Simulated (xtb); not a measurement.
# GFN1-xTB run of C2H9BFSi− (SMILES [BH3-][SiH2]CCF)

What is the vertical ionisation energy of C2H9BFSi− at GFN1-xTB? 

The calculation is run with xtb 6.7.1.

2 further runs of the same task are left out: 2 set aside as unsound or not needed.

## Step 1: Starting point

C2H9BFSi− has 14 atoms, charge -1, and is taken as a singlet. SMILES: `[BH3-][SiH2]CCF`. Geometry: relaxed at GFN2-xTB. This is one conformer, not always the lowest.

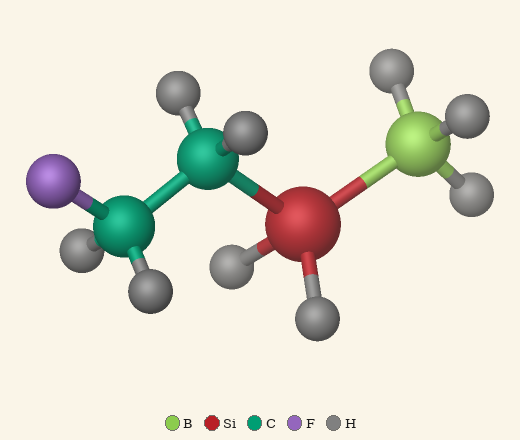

The structure, seen from a chosen angle (boron green, silicon red, carbon teal, fluorine purple, hydrogen grey).

## Step 2: Energy and gradient at GFN1-xTB

The input, .CHRG:

```
-1
```

The input, .UHF:

```
0
```

The input, geom.xyz:

```xyz
14

B     -1.99000000     1.05966000     1.03258000
Si    -0.65046000     0.55313000    -0.31995000
C      0.76968000    -0.62589000     0.27310000
C      1.72936000    -0.93834000    -0.82873000
F      2.77651000    -1.79386000    -0.43321000
H     -1.47522000     1.64872000     1.97012000
H     -2.81749000     1.80243000     0.52166000
H     -2.57376000     0.07855000     1.46564000
H     -1.05797000    -0.17984000    -1.57082000
H      0.18496000     1.60058000    -1.00673000
H      1.30574000    -0.16082000     1.10117000
H      0.33751000    -1.55237000     0.65257000
H      1.23751000    -1.45502000    -1.65705000
H      2.22363000    -0.03693000    -1.20036000
```

The run is started by

```sh
xtb geom.xyz --grad --gfn 1 --parallel 1 > xtb.out
```

Log:

```text
* xtb version 6.7.1
[...]
          :  # basis functions                  44          :
[...]
          :  # electrons                        32          :
[...]
          :  Hamiltonian                  GFN1-xTB          :
[...]
          :  net charge                         -1          :
          :  unpaired electrons                  0          :
[...]
   *** convergence criteria satisfied after 11 iterations ***
[...]
         ::                     SUMMARY                     ::
         :::::::::::::::::::::::::::::::::::::::::::::::::::::
         :: total energy             -17.692254558430 Eh    ::
         :: gradient norm              0.030385591865 Eh/a0 ::
         :: HOMO-LUMO gap              5.847401062805 eV    ::
         ::.................................................::
         :: SCC energy               -17.836679624457 Eh    ::
         :: -> electrostatic           0.115448131468 Eh    ::
         :: repulsion energy           0.148864655587 Eh    ::
         :: dispersion energy         -0.004439589560 Eh    ::
         :: halogen bond corr.         0.000000000000 Eh    ::
         :: add. restraining           0.000000000000 Eh    ::
         :: total charge              -1.000000000000 e     ::
         :::::::::::::::::::::::::::::::::::::::::::::::::::::
[...]
        16        2.0000           -0.2239686              -6.0945 (HOMO)
        17                         -0.0090805              -0.2471 (LUMO)
[...]
     #   Z sym  total        # sym  WBO       # sym  WBO       # sym  WBO
 ---------------------------------------------------------------------------
     1   5      3.821 --     2      1.140     6      0.872     8      0.871
                             7      0.871
     2  14      4.399 --     1      1.140     9      0.940    10      0.940
                             3      0.934     8      0.108     6      0.108
                             7      0.105
     3   6      3.920 --     4      1.020    12      0.950    11      0.950
                             2      0.934
     4   6      3.858 --     3      1.020    13      0.977    14      0.977
                             5      0.848
     5   9      0.939 --     4      0.848
     6   1      0.989 --     1      0.872     2      0.108
     7   1      0.986 --     1      0.871     2      0.105
     8   1      0.989 --     1      0.871     2      0.108
[...]
          | TOTAL ENERGY              -17.692254558430 Eh   |
          | GRADIENT NORM               0.030385591865 Eh/α |
          | HOMO-LUMO GAP               5.847401062805 eV   |
           -------------------------------------------------
[...]
```

Standard error:

```text
normal termination of xtb
```

Run time: 0.042 s. Hardware: 1 thread of Arm Neoverse N1, shared host.

## Step 3: Doublet neutral C2H9BFSi at the same level

The input, in.coord:

```
$coord angs
    -1.9900000     1.0596600     1.0325800  B
    -0.6504600     0.5531300    -0.3199500  Si
     0.7696800    -0.6258900     0.2731000  C
     1.7293600    -0.9383400    -0.8287300  C
     2.7765100    -1.7938600    -0.4332100  F
    -1.4752200     1.6487200     1.9701200  H
    -2.8174900     1.8024300     0.5216600  H
    -2.5737600     0.0785500     1.4656400  H
    -1.0579700    -0.1798400    -1.5708200  H
     0.1849600     1.6005800    -1.0067300  H
     1.3057400    -0.1608200     1.1011700  H
     0.3375100    -1.5523700     0.6525700  H
     1.2375100    -1.4550200    -1.6570500  H
     2.2236300    -0.0369300    -1.2003600  H
$end
```

The run is started by

```sh
xtb in.coord -u 1 --grad --gfn 1 > xtb.out 2> xtb.err
```

Log:

```text
* xtb version 6.7.1
[...]
          :  # basis functions                  44          :
[...]
          :  # electrons                        31          :
[...]
          :  Hamiltonian                  GFN1-xTB          :
[...]
          :  net charge                          0          :
          :  unpaired electrons                  1          :
[...]
   *** convergence criteria satisfied after 11 iterations ***
[...]
         ::                     SUMMARY                     ::
         :::::::::::::::::::::::::::::::::::::::::::::::::::::
         :: total energy             -17.371872263664 Eh    ::
         :: gradient norm              0.073950357804 Eh/a0 ::
         :: HOMO-LUMO gap              6.063510507430 eV    ::
         ::.................................................::
         :: SCC energy               -17.516297329691 Eh    ::
         :: -> electrostatic           0.025087925921 Eh    ::
         :: repulsion energy           0.148864655587 Eh    ::
         :: dispersion energy         -0.004439589560 Eh    ::
         :: halogen bond corr.         0.000000000000 Eh    ::
         :: add. restraining           0.000000000000 Eh    ::
         :: total charge               0.000000000000 e     ::
         :::::::::::::::::::::::::::::::::::::::::::::::::::::
[...]
        16        1.0000           -0.4184848             -11.3876 (HOMO)
        17                         -0.1956549              -5.3240 (LUMO)
[...]
     #   Z sym  total        # sym  WBO       # sym  WBO       # sym  WBO
 ---------------------------------------------------------------------------
     1   5      3.470 --     6      0.860     8      0.860     7      0.844
                             2      0.824
     2  14      4.137 --     3      0.958     9      0.912    10      0.912
                             1      0.824     7      0.130     8      0.118
                             6      0.117
     3   6      3.956 --     4      0.997     2      0.958    11      0.936
                            12      0.936
     4   6      3.879 --     3      0.997    13      0.973    14      0.973
                             5      0.881
     5   9      0.978 --     4      0.881
     6   1      0.996 --     1      0.860     2      0.117
     7   1      0.995 --     1      0.844     2      0.130
     8   1      0.996 --     1      0.860     2      0.118
[...]
          | TOTAL ENERGY              -17.371872263664 Eh   |
          | GRADIENT NORM               0.073950357804 Eh/α |
          | HOMO-LUMO GAP               6.063510507430 eV   |
           -------------------------------------------------
[...]
```

Standard error:

```text
normal termination of xtb
```

Run time: 0.039 s. Hardware: 1 thread of Arm Neoverse N1, shared host.

## Step 4: Outcome

At GFN1-xTB:

| quantity | value |
| --- | --- |
| singlet C2H9BFSi−: total energy | -17.69225 Eh |
| singlet C2H9BFSi−: HOMO energy | -6.09 eV |
| singlet C2H9BFSi−: LUMO energy | -0.25 eV |
| singlet C2H9BFSi−: HOMO–LUMO gap | 5.85 eV |
| singlet C2H9BFSi−: dispersion energy | -11.66 kJ/mol |
| singlet C2H9BFSi−: largest force on an atom | 1.016 eV/Å |
| doublet neutral C2H9BFSi: total energy | -17.37187 Eh |
| doublet neutral C2H9BFSi: dipole moment | 1.54 D |
| doublet neutral C2H9BFSi: HOMO energy (partly filled) | -11.39 eV |
| doublet neutral C2H9BFSi: LUMO energy | -5.32 eV |
| doublet neutral C2H9BFSi: dispersion energy | -11.66 kJ/mol |
| doublet neutral C2H9BFSi: largest force on an atom | 2.137 eV/Å |
| vertical detachment energy (to the doublet neutral) | 8.718 eV |

In words: The vertical ionisation energy comes to 8.72 eV (201 kcal/mol). The largest force (singlet C2H9BFSi−) is 1.02 eV/Å: the shape isn't a stationary point for this species at this level. No empirical shift is applied, and without it xTB methods put this difference several eV too high. Mulliken charges (doublet neutral C2H9BFSi) run from -0.30 on F5 to +0.30 on Si2.
